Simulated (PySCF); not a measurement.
# [CH3]− (SMILES [CH3-]) at 6 levels

Aim: a comparison of 6 runs (PBE0/6-31G, UPBE0/6-31G, MP2/6-31G, CISD/6-31G, UCCSD(T)/6-31G, FCI/6-31G) of [CH3]−. 

The results are computed with PySCF 2.14.0.

2 further runs of the same task are left out: 2 set aside as unsound or not needed.

### 1 The structure to begin with

The species is [CH3]− (4 atoms), meant as a singlet with charge -1. SMILES: `[CH3-]`. The C1–H3 distance was set to 2.444 Å, away from the relaxed value. At this shape a bond of the SMILES string is far longer than usual.

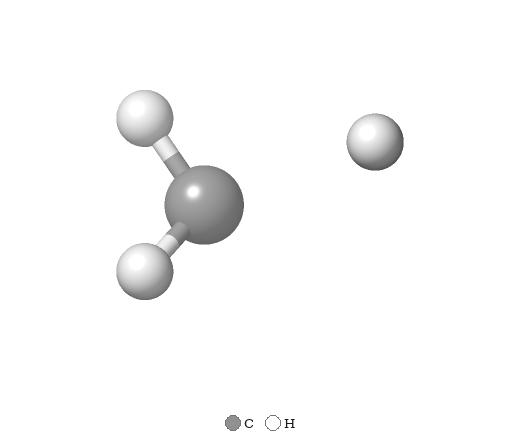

Viewed from a chosen angle; carbon grey, hydrogen white.

### 2 The energy at PBE0/6-31G (run 1)

The input, calc.py:

```python
from pyscf import gto, dft

system = gto.M(
    atom='''
C      1.167805    -0.402085     2.554991
H      1.698629     1.592276     2.940571
H     -1.480204    -0.202862    -1.224202
H      2.946869    -1.313329     1.912730
''',
    basis='6-31g',
    verbose=3,
    charge=-1,
    max_memory=1860,
    unit='bohr',
)

ks = dft.RKS(system)
ks.xc = 'pbe0'
ks.conv_tol = 1e-10
ks.grids.level = 5
ks.kernel()
if not ks.converged:
    ks = ks.newton().run(ks.mo_coeff, ks.mo_occ)

e_tot = ks.e_tot
print(f'total energy: {e_tot:.8f} hartree')
```

Launch:

```console
$ OMP_NUM_THREADS=1 python calc.py
```

What it wrote:

```text
converged SCF energy = -39.5903351917362
total energy: -39.59033519 hartree
```

Run time: 1.3 s. Hardware: 1 thread of Arm Neoverse V2, shared host; peak memory 0.16 GiB.

### 3 A single-point energy at UPBE0/6-31G (run 2)

The input, input.py:

```python
from pyscf import gto, dft

mol = gto.M(
    atom='''
C    0.617976  -0.212774   1.352043
H    0.898876   0.842596   1.556083
H   -0.783290  -0.107350  -0.647820
H    1.559416  -0.694984   1.012173
''',
    basis='6-31g',
    spin=0,
    max_memory=1860,
    verbose=4,
    charge=-1,
)

mf = dft.UKS(mol, xc='pbe0')
mf.grids.level = 5
mf.conv_tol = 1e-10
mf.kernel()
if not mf.converged:
    mf = mf.newton().run(mf.mo_coeff, mf.mo_occ)
for _ in range(3):
    mo, _, stable, _ = mf.stability(return_status=True)
    if stable:
        break
    mf.kernel(mf.make_rdm1(mo, mf.mo_occ))

e_final = mf.e_tot
print('E(%s) = %.9f' % ('PBE0', e_final))
```

Launch:

```console
$ OMP_NUM_THREADS=1 python input.py
```

What it wrote:

```text
PySCF version 2.14.0

[INPUT] num. atoms = 4
[INPUT] num. electrons = 10
[INPUT] charge = -1
[INPUT] spin (= nelec alpha-beta = 2S) = 0
[INPUT] symmetry False subgroup None
[INPUT] Mole.unit = angstrom
[INPUT] Symbol           X                Y                Z      unit          X                Y                Z       unit  Magmom
[INPUT]  1 C      0.617976000000  -0.212774000000   1.352043000000 AA    1.167805391554  -0.402084586428   2.554990978635 Bohr   0.0
[INPUT]  2 H      0.898876000000   0.842596000000   1.556083000000 AA    1.698629459945   1.592275673654   2.940570697092 Bohr   0.0
[INPUT]  3 H     -0.783290000000  -0.107350000000  -0.647820000000 AA   -1.480203576111  -0.202862099472  -1.224202378016 Bohr   0.0
[INPUT]  4 H      1.559416000000  -0.694984000000   1.012173000000 AA    2.946869154265  -1.313329420955   1.912729760679 Bohr   0.0

nuclear repulsion = 7.67650319395265
number of shells = 11
number of NR pGTOs = 34
number of NR cGTOs = 15
basis = 6-31g
ecp = {}

[... 98 lines left out ...]
converged SCF energy = -39.590335177483  <S^2> = 9.234391e-12  2S+1 = 1
[... 76 lines left out ...]
converged SCF energy = -39.5968721034046  <S^2> = 0.54742336  2S+1 = 1.7859713
[... 2 lines left out ...]
E(PBE0) = -39.596872103
```

It took 8.4 s on 1 thread of Arm Neoverse V2, shared host; peak memory 0.32 GiB.

### 4 The energy at MP2/6-31G (run 3)

The input, calc.py:

```python
from pyscf import gto, mp

system = gto.Mole()
system.atom = 'C 0.617976 -0.212774 1.352043; H 0.898876 0.842596 1.556083; H -0.783290 -0.107350 -0.647820; H 1.559416 -0.694984 1.012173'
system.verbose = 3
system.max_memory = 1860
system.charge = -1
system.basis = '6-31g'
system.spin = 0
system.build()

hf = system.RHF()
hf.conv_tol = 1e-10
hf.kernel()
if not hf.converged:
    hf = hf.newton().run(hf.mo_coeff, hf.mo_occ)

pt = mp.MP2(hf, frozen=1).run()
e_tot = pt.e_tot
print('E(%s) = %.9f' % ('MP2', e_tot))
```

Launch:

```console
$ OMP_NUM_THREADS=1 python calc.py
```

What it wrote:

```text
converged SCF energy = -39.3209367319794
E(RMP2) = -39.4147430943852  E_corr = -0.0938063624058006
E(SCS-RMP2) = -39.4219913468162  E_corr = -0.101054614836741
E(MP2) = -39.414743094
```

Wall time 0.54 s (1 thread of Arm Neoverse V2, shared host); peak memory 0.12 GiB.

Runs 4 to 5 aren't shown in full; the table further down has their settings and results.

### 5 A single-point energy at FCI/6-31G (run 6)

The input, run.py:

```python
from pyscf import gto, mcscf
from pyscf import fci

mol = gto.M(
    atom='C 0.617976 -0.212774 1.352043; H 0.898876 0.842596 1.556083; H -0.783290 -0.107350 -0.647820; H 1.559416 -0.694984 1.012173',
    basis='6-31g',
    verbose=4,
    charge=-1,
    max_memory=1860,
)

mf = mol.RHF()
mf.conv_tol = 1e-10
mf.kernel()
if not mf.converged:
    mf = mf.newton().run(mf.mo_coeff, mf.mo_occ)

cas = mcscf.CASCI(mf, mf.mo_coeff.shape[-1] - 1, (mol.nelec[0] - 1, mol.nelec[1] - 1))  # full CI above the frozen core
cas.fcisolver = fci.direct_spin0.FCI(mol)  # even spin states alone
cas.kernel()
print('<S^2> = %.4f' % cas.fcisolver.spin_square(cas.ci, cas.ncas, cas.nelecas)[0])
e_final = cas.e_tot
print('E(%s) = %.9f' % ('FCI', e_final))
```

Launch:

```console
$ OMP_NUM_THREADS=1 python run.py
```

What it wrote:

```text
PySCF version 2.14.0

[INPUT] num. atoms = 4
[INPUT] num. electrons = 10
[INPUT] charge = -1
[INPUT] spin (= nelec alpha-beta = 2S) = 0
[INPUT] symmetry False subgroup None
[INPUT] Mole.unit = angstrom
[INPUT] Symbol           X                Y                Z      unit          X                Y                Z       unit  Magmom
[INPUT]  1 C      0.617976000000  -0.212774000000   1.352043000000 AA    1.167805391554  -0.402084586428   2.554990978635 Bohr   0.0
[INPUT]  2 H      0.898876000000   0.842596000000   1.556083000000 AA    1.698629459945   1.592275673654   2.940570697092 Bohr   0.0
[INPUT]  3 H     -0.783290000000  -0.107350000000  -0.647820000000 AA   -1.480203576111  -0.202862099472  -1.224202378016 Bohr   0.0
[INPUT]  4 H      1.559416000000  -0.694984000000   1.012173000000 AA    2.946869154265  -1.313329420955   1.912729760679 Bohr   0.0

nuclear repulsion = 7.67650319395265
number of shells = 11
number of NR pGTOs = 34
number of NR cGTOs = 15
basis = 6-31g
ecp = {}

******** <class 'pyscf.scf.hf.RHF'> ********
method = RHF
initial guess = minao
damping factor = 0
level_shift factor = 0
DIIS = <class 'pyscf.scf.diis.CDIIS'>
diis_start_cycle = 1
diis_space = 8
diis_damp = 0
SCF conv_tol = 1e-10
SCF conv_tol_grad = None
SCF max_cycles = 50
direct_scf = True
direct_scf_tol = 1e-13
Set gradient conv threshold to 1e-05
Initial guess from minao.
init E= -38.9149787927024
  HOMO = -0.168615314566963  LUMO = -0.0495351625336597  gap/eV = 3.24034
cycle= 1 E= -39.3027629927899  delta_E= -0.388  |g|= 0.174  |ddm|= 1.57
  HOMO = -0.00328447128274623  LUMO = 0.341296218417846  gap/eV = 9.37652
cycle= 2 E= -39.3176591357611  delta_E= -0.0149  |g|= 0.0526  |ddm|= 0.288
  HOMO = -0.0195457761270708  LUMO = 0.325256312368982  gap/eV = 9.38254
cycle= 3 E= -39.3196960475576  delta_E= -0.00204  |g|= 0.0231  |ddm|= 0.121
  HOMO = -0.0196986021377754  LUMO = 0.332719345355809  gap/eV = 9.58978
cycle= 4 E= -39.3203371274996  delta_E= -0.000641  |g|= 0.0131  |ddm|= 0.0539
  HOMO = -0.0196122860755272  LUMO = 0.332719088060928  gap/eV = 9.58743
cycle= 5 E= -39.3207756319833  delta_E= -0.000439  |g|= 0.00665  |ddm|= 0.0731
  HOMO = -0.0217796591818122  LUMO = 0.332955672892098  gap/eV = 9.65284
cycle= 6 E= -39.3209231491581  delta_E= -0.000148  |g|= 0.00213  |ddm|= 0.0485
  HOMO = -0.0229600311476135  LUMO = 0.332563286977317  gap/eV = 9.67428
cycle= 7 E= -39.3209365842992  delta_E= -1.34e-05  |g|= 0.00029  |ddm|= 0.0163
  HOMO = -0.0230576485858995  LUMO = 0.332560438373916  gap/eV = 9.67686
cycle= 8 E= -39.32093672604  delta_E= -1.42e-07  |g|= 7.3e-05  |ddm|= 0.00178
  HOMO = -0.0230448581511267  LUMO = 0.332551175303074  gap/eV = 9.67626
cycle= 9 E= -39.3209367318982  delta_E= -5.86e-09  |g|= 8.02e-06  |ddm|= 0.000459
  HOMO = -0.0230433091425308  LUMO = 0.332553324343618  gap/eV = 9.67628
cycle= 10 E= -39.320936731978  delta_E= -7.98e-11  |g|= 1.35e-06  |ddm|= 5.18e-05
  HOMO = -0.0230430187046031  LUMO = 0.33255281157746  gap/eV = 9.67626
Extra cycle  E= -39.3209367319794  delta_E= -1.44e-12  |g|= 4.72e-07  |ddm|= 5.49e-06
converged SCF energy = -39.3209367319794

******** <class 'pyscf.mcscf.casci.CASCI'> ********
CAS (4e+4e, 14o), ncore = 1, nvir = 0
natorb = False
canonicalization = True
sorting_mo_energy = False
******** <class 'pyscf.fci.direct_spin0.FCISolver'> ********
max. cycles = 100
conv_tol = 1e-10
davidson only = False
linear dependence = 1e-14
level shift = 0.001
max iter space = 12
nroots = 1
pspace_size = 400
spin = None
Density matrix diagonal elements [1.97397259 1.96322283 1.95180481 1.74006119 0.2539375  0.02391162
 0.0238214  0.00659182 0.01669354 0.00825006 0.01110335 0.00925636
 0.00904764 0.00832531]
CASCI converged
CASCI E = -39.4552512769098  E(CI) = -12.4367472802634  S^2 = 0.0000000
<S^2> = 0.0000
E(FCI) = -39.455251277
```

Run time: 26 s. Hardware: 1 thread of Arm Neoverse V2, shared host; peak memory 0.33 GiB.

### 6 All runs side by side

| run | level | follow instability | integration grid | energy (Eh) | HOMO energy (eV) | LUMO energy (eV) | HOMO–LUMO gap (eV) | wall time |
| --- | --- | --- | --- | --- | --- | --- | --- | --- |
| 1 | PBE0/6-31G | – | 5 | -39.590335 | 1.84 | 5.21 | 3.37 | 1.3 s |
| 2 | UPBE0/6-31G | yes | 5 | -39.596872 | 1.86 | 5.55 | 3.69 | 8.4 s |
| 3 | MP2/6-31G | – | – | -39.414743 | -0.63 | 9.05 | 9.68 | 0.54 s |
| 4 | CISD/6-31G | – | – | -39.438599 | -0.63 | 9.05 | 9.68 | 0.48 s |
| 5 | UCCSD(T)/6-31G | yes | – | -39.452174 | -0.78 | 9.27 | 10.05 | 0.8 s |
| 6 | FCI/6-31G | – | – | -39.455251 | -0.63 | 9.05 | 9.68 | 26 s |

### 7 Summary of results

| quantity | value |
| --- | --- |
| run 6: total energy | -39.45525 Eh |
| run 6: HOMO energy (Hartree–Fock orbitals) | -0.63 eV |
| run 6: LUMO energy (Hartree–Fock orbitals) | 9.05 eV |
| run 6: HOMO–LUMO gap (to an unbound level, set by the basis) | 9.68 eV |
| run 6: correlation energy (1 core orbital frozen) | -134.3 mEh |

In words: Against full CI in this basis: MP2 +40.5 mEh; CISD +16.7 mEh; UCCSD(T) +3.1 mEh. In runs 1, 2 the HOMO lies above zero, so the outermost electron may be held by the basis alone. Spin contamination of the reference: run 5 ⟨S²⟩ = 0.80, run 2 ⟨S²⟩ = 0.55. Where it is this large, the reference is a mixture of spin states, and values that rest on it are in doubt. All runs together took 38 s, the longest 26 s.
